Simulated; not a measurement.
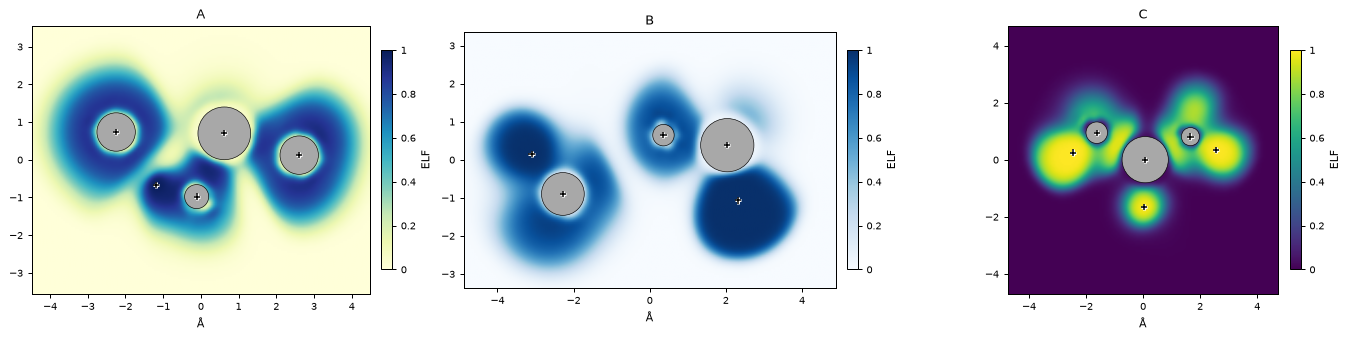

The ELF of 3 systems, each on a plane through atoms (crosses mark nuclei in the plane; grey discs cover the cores).

Theory: RKS PBE0-D4/def2-TZVPP.

System 1: C2H10AlN, the plane of atoms C3, Al1 and H5. A transition-state structure; geometry: PBE0-D4/def2-TZVP.

```xyz
14

Al   -0.4426    0.0504   -0.0073
C     1.3638   -0.4853    0.9901
C    -0.3045   -0.1528   -1.9354
N    -1.1451    1.4779    0.7932
H     0.0855   -1.2135    0.9431
H    -0.9159   -1.4938    0.6971
H     1.6131    0.5823    1.0657
H     1.5234   -0.8952    1.9905
H     2.0583   -0.9638    0.2984
H     0.0866   -1.1379   -2.2044
H    -1.2782   -0.0457   -2.4221
H     0.3601    0.6017   -2.3673
H    -1.8877    2.0160    0.3757
H    -1.1169    1.6597    1.7829
```

System 2: Cl3H3NSi···Cl, the plane of atoms Si1, N7 and H6. A transition-state structure; geometry: PBE0-D4/def2-TZVP.

| atom | x (Å) | y (Å) | z (Å) |
| --- | --- | --- | --- |
| Si | -0.7098 | -0.4555 | -0.1564 |
| Cl | 1.3869 | 0.2038 | -2.0003 |
| Cl | -0.1745 | -2.3475 | -0.5640 |
| Cl | -1.9000 | -0.6404 | 1.5248 |
| Cl | -1.8611 | 0.5799 | -1.4354 |
| H | 1.2690 | 0.6420 | -0.2968 |
| N | 0.6242 | 0.5398 | 0.6064 |
| H | 0.2829 | 1.4331 | 0.9538 |
| H | 1.0824 | 0.0445 | 1.3680 |

System 3: AlH7OSSi, the plane of atoms O6, Si7 and H10. The reactant side of a reaction path; geometry: PBE0-D4/def2-TZVP.

```xyz
11

Al    0.1439   -0.6952   -1.2829
S     2.1009    0.3073   -1.7444
H     0.1648   -2.2794   -1.2330
H    -1.1478    0.1206   -1.7356
H     1.0711    0.3105    0.6368
O     0.1950   -0.1116    0.6190
Si   -1.0896    0.6543    1.4212
H     2.8200   -0.8161   -1.5858
H    -0.7067    0.7583    2.8476
H    -1.3102    1.9952    0.8389
H    -2.2413   -0.2436    1.2182
```

> Which map belongs to which system?

Panel A is system 2, Cl3H3NSi···Cl: the plane holds Si, Cl, H and N. Cl2···H6 (1.76 Å): the ELF climbs to about 0.90 towards the hydrogen, whose own shell it is; a closed-shell contact with the geometry of a hydrogen bond. Panel B is system 3, AlH7OSSi: the plane holds S, O, Si and H. Si–O (1.70 Å): the ELF peaks at about 0.90 between the atoms (a polar covalent bond). Panel C is system 1, C2H10AlN: the plane holds Al, C, N and H. Al–N (1.78 Å): the ELF peaks at about 0.90 in the valence shell of N, 0.7 Å from its nucleus, and is about 0.65 at the midpoint.

Run times: 3 timed runs behind this (PBE0-D4/def2-TZVPP; inputs of 9 to 14 atoms) took 7.5 to 17 s of wall time each, on 4 to 8 threads of AMD EPYC or Intel Xeon at 2.5 GHz. Launch command of the longest: `dft run in.yaml --threads 4 --pin off --events-out ev --progress --plain --max-ram 9574MiB`. The hosts were shared with other jobs. The program was a development build.
